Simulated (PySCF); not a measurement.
## Run report: C$_{3}$H$_{9}$O$_{2}$PSi, excited-state calculation

- system: C$_{3}$H$_{9}$O$_{2}$PSi, SMILES P[SiH]1OCCCO1
- method: TDA PBE0/def2-SVPD, vertical, gas phase, core orbitals frozen in the response (PySCF 2.14.0)

The geometry comes from this level: GFN2-xTB. It belongs to a series of runs on one base structure; here: PBE0/def2-SVPD; 12 states, TDA.

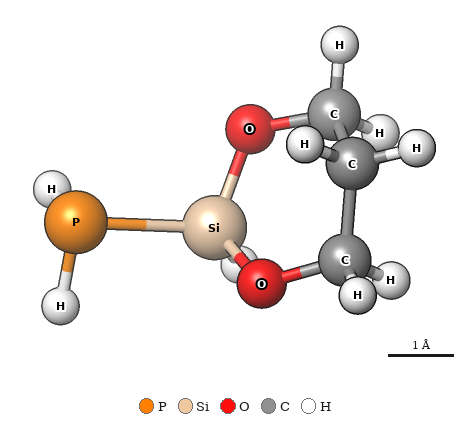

**Figure 1.** The structure (ball-and-stick view, seen at a tilt). Bond lengths as drawn: C–C 1.52 Å, C–H 1.09 to 1.10 Å, C–O 1.40 Å, H–P 1.38 Å, H–Si 1.47 Å, O–Si 1.63 Å and P–Si 2.22 Å.

Input file
```
{"job": {"kind": "uv", "xc": "PBE0", "basis": "def2-SVPD", "nstates": 12, "ntriplets": 0, "tda": true}, "charge": 0, "multiplicity": 1}
P      3.001529     0.678367    -0.225919
Si     1.168534    -0.551414    -0.037160
O      0.395592    -0.043131     1.304988
C     -1.006618    -0.016004     1.313292
C     -1.567635     0.617885     0.046853
C     -1.153442    -0.178487    -1.184124
O      0.240285    -0.218973    -1.335151
H      3.549753    -0.121350    -1.208475
H      3.663688     0.012557     0.785595
H      1.307352    -2.014276     0.050326
H     -1.305592     0.557267     2.196039
H     -1.386457    -1.040416     1.414449
H     -2.654575     0.662992     0.108720
H     -1.166467     1.629060    -0.040521
H     -1.537924    -1.203403    -1.107761
H     -1.555622     0.279764    -2.092560
```

The first line tells a small driver script what to run in PySCF; the rest is the geometry in Å.

Launched with:
```bash
OMP_NUM_THREADS=1 python <driver script> task.json out
```

Output
```
coarse grid: 14264 points
cycle   1  E = -899.9131896276  dE =  9.925e-01  |g| = 8.301e-01  |ddm| = 5.785e+00
cycle   2  E = -899.7200060836  dE =  1.932e-01  |g| = 1.303e+00  |ddm| = 2.584e+00
cycle   3  E = -900.0439129106  dE = -3.239e-01  |g| = 8.020e-02  |ddm| = 1.545e+00
cycle   4  E = -900.0450758034  dE = -1.163e-03  |g| = 3.443e-02  |ddm| = 1.778e-01
cycle   5  E = -900.0453728726  dE = -2.971e-04  |g| = 6.589e-03  |ddm| = 7.182e-02
cycle   6  E = -900.0453833853  dE = -1.051e-05  |g| = 9.600e-04  |ddm| = 1.458e-02
cycle   7  E = -900.0453836079  dE = -2.225e-07  |g| = 2.999e-04  |ddm| = 2.672e-03
final grid: 128240 points
cycle   8  E = -900.1678109760  dE = -2.941e-05  |g| = 9.832e-03  |ddm| = 1.172e-01
cycle   9  E = -900.1677916622  dE =  1.931e-05  |g| = 1.417e-02  |ddm| = 2.705e-02
cycle  10  E = -900.1678301603  dE = -3.850e-05  |g| = 1.007e-03  |ddm| = 1.635e-02
cycle  11  E = -900.1678303991  dE = -2.387e-07  |g| = 1.901e-04  |ddm| = 1.471e-03
cycle  12  E = -900.1678304072  dE = -8.112e-09  |g| = 3.724e-05  |ddm| = 4.022e-04
cycle  13  E = -900.1678304075  dE = -3.399e-10  |g| = 8.830e-06  |ddm| = 1.133e-04
```

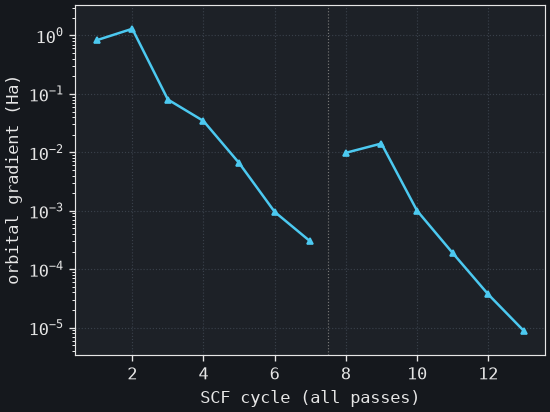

**Figure 2.** Convergence of the self-consistent field: orbital gradient against the SCF cycle. The dotted line marks the change from a coarse to the final integration grid. The first 7 cycles use a coarse grid, the final grid takes over at cycle 8, and the field converges after 13 cycles in all.

```
converged SCF energy = -900.1678304075

Static polarisability (au): isotropic 90.620, principal 80.757 81.956 109.146

Singlet excitations
state   eV       nm        f      main configurations
  1   6.5312    189.8   0.00437   H->L+1 0.98
  2   6.8032    182.2   0.11359   H->L 0.85
  3   7.1004    174.6   0.19464   H->L+2 0.80, H-1->L 0.14
  4   7.3764    168.1   0.09475   H-1->L 0.76, H->L+2 0.09, H->L 0.08
  5   7.3978    167.6   0.00743   H->L+4 0.85, H-2->L 0.10
  6   7.4235    167.0   0.00002   H-1->L+1 0.76, H-2->L 0.16
  7   7.4756    165.9   0.00105   H-2->L 0.71, H-1->L+1 0.18
  8   7.6479    162.1   0.02539   H-2->L+1 0.56, H->L+3 0.34
  9   7.6674    161.7   0.07583   H->L+3 0.55, H-2->L+1 0.36
 10   7.7993    159.0   0.00214   H-3->L 0.88
 11   7.8879    157.2   0.04663   H-1->L+2 0.79
 12   8.0050    154.9   0.04623   H-3->L+1 0.40, H->L+6 0.28, H->L+7 0.24
```

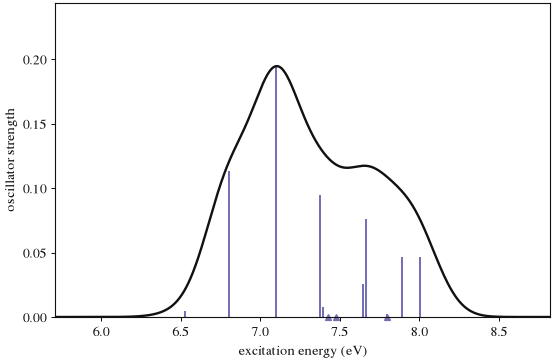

**Figure 3.** Computed excitations as sticks (degenerate states added up, dark ones marked on the axis), with a Gaussian envelope of 0.35 eV full width at half maximum, scaled to the tallest. Of the 12 states the lowest lies at 6.53 eV (f = 0.004); the strongest line is at 7.10 eV, or 175 nm (f = 0.195).

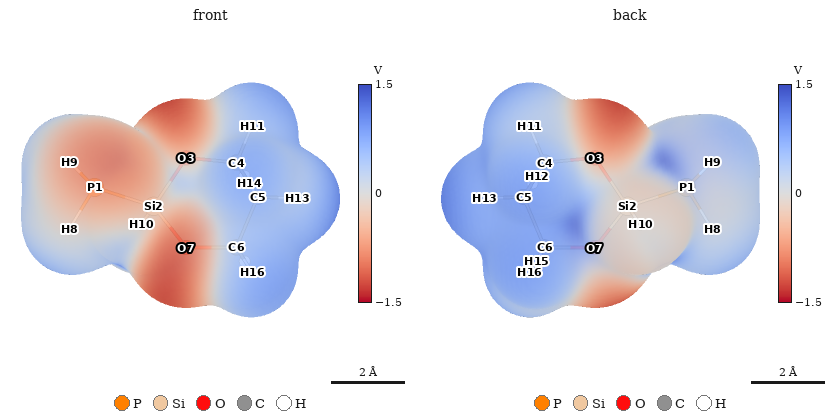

**Figure 4.** The electrostatic potential painted on the density surface at 0.002 e/bohr³, seen at a tilt and from behind; the colour scale runs from red (negative) to blue (positive). Its dipole moment is 2.00 D.

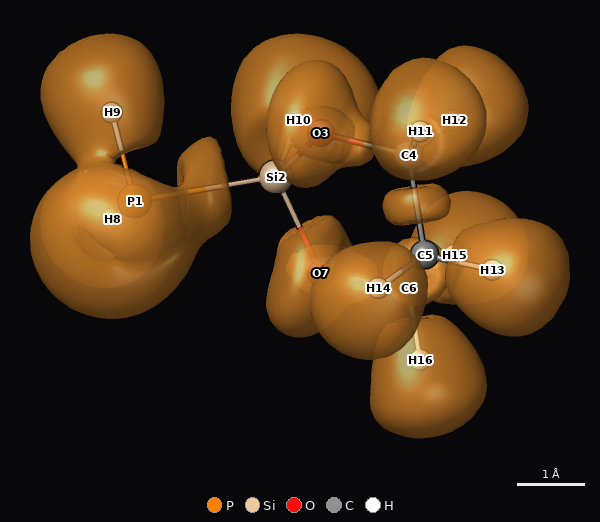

**Figure 5.** Isosurface of the ELF at 0.75 (orange), seen at an oblique angle. Core shells and regions of very low density are left out. C–C (1.52 Å): the ELF peaks at about 0.95 between the atoms, which marks a shared electron pair.

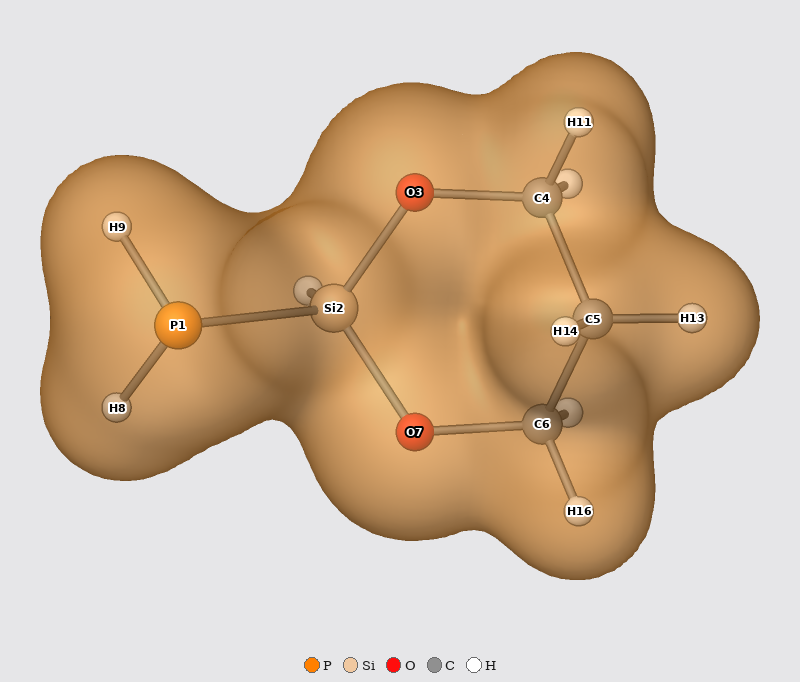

**Figure 6.** Isosurface of the total electron density at 0.1 e/Å³ (orange), seen face on. At this value the surface is in one piece. On the grid the lowest density along these lines, outside the cores, is 1.7 e/Å³ (C–O, 1.40 Å), 1.7 e/Å³ (C–C, 1.52 Å), 0.99 e/Å³ (Si–O, 1.63 Å) and 0.68 e/Å³ (Si–P, 2.22 Å).

Summary

| quantity | value |
| --- | --- |
| outcome | converged |
| total energy | −900.167830 hartree |
| HOMO | −7.38 eV |
| LUMO | 0.32 eV |
| dipole moment | 2.00 D |
| mean polarisability | 90.62 a.u. |
| lowest excitation | 6.53 eV |
| hardware | 1 CPU thread, shared host |
| wall time | 39 s |
| peak memory | 0.88 GiB |

Notes

Settings chosen away from the usual ones: PBE0/def2-SVPD; 12 states, TDA.

Hardware used: one thread of Arm Neoverse V1. The machine was shared with other jobs.
